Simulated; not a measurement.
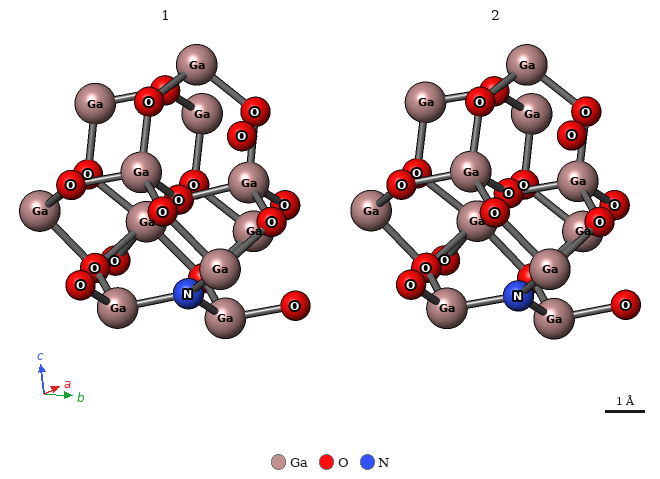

Two geometries of a defect cell of composition Ga₆₄O₉₅N, drawn at one scale. One is the start of a relaxation, the other its converged end. The picture is a ball-and-stick view of the atoms within 4.2 Å of the atom that moves most (axes of the cell of the calculation (origin shifted)), seen from a free direction.

All numbers below come from an electronic-structure code, DFT, PBEsol, PAW, plane waves. Set-up: plane-wave cutoff 420 eV; k-point mesh 1 × 1 × 1; mesh shifted by (0.25, 0.25, 0.25); collinear spin; atoms relaxed in a fixed cell; force threshold 0.03 eV/Å; at most 80 steps.

Q: Which of the two is the end point?

A: Structure 1 is the relaxed one. The largest move is that of an O atom, 0.17 Å along [−1 0 −3]. Largest moves by element: O 0.17 Å, Ga 0.07 Å, N 0.06 Å. The lattice vectors keep their values. Near-neighbour distances that change, for instance: Ga–O 2.047 → 2.107 Å, Ga–O 1.894 → 1.847 Å, Ga–O 1.990 → 1.944 Å, Ga–O 1.813 → 1.859 Å. Bond angles that change, for instance: O–Ga–O 103.8° → 109.2°, O–Ga–O 170.8° → 166.7°, O–Ga–O 92.3° → 95.9°. After 4 geometry steps the energy has fallen by 1.581 eV per cell of the calculation. The largest force component goes from 1.5 to 0.025 eV/Å. Cost: 12 s on 1 × NVIDIA GB200 with 8 threads of Arm Neoverse-V2, peak memory 2.6 GiB.
